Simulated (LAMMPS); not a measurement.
# How 61P₂O₅–28SrO–11Al₂O₃ (mol %) glass is made in a simulation

97 atoms are held at 4000 K as a melt and then, over the shaded 7.4 ps, cooled to 300 K at 500 K/ps at fixed volume, with the pair potential of Pedone and co-workers (2006) in LAMMPS; after 10 ps more at zero pressure the cell has 2.78 g/cm³. Dots are single snapshots, and so few atoms make the temperature jump about.

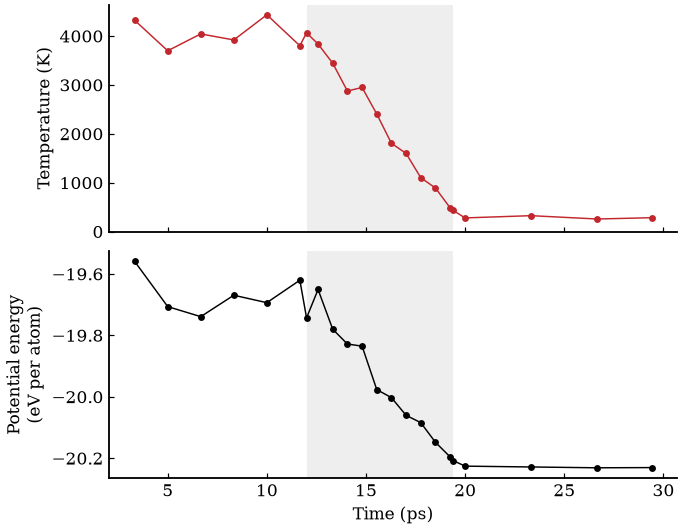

From the melt to the end the potential energy falls by 0.53 eV per atom. Atoms that swing about fixed places lose 3/2 k_B of it for each kelvin, 0.48 eV from the mean 3993 K of the melt to 288 K; the other 0.05 eV goes with the change of structure, and with the wider swings of a melt. 500 K/ps is 5 × 10¹⁴ K/s, many orders of magnitude faster than glass is made in practice.

Run time: 19 s on 1 thread of Intel Xeon at 2.80GHz (Skylake/Cascade Lake), shared host (LAMMPS, preparing the cell, Sr5Al4P22O66, 97 atoms).
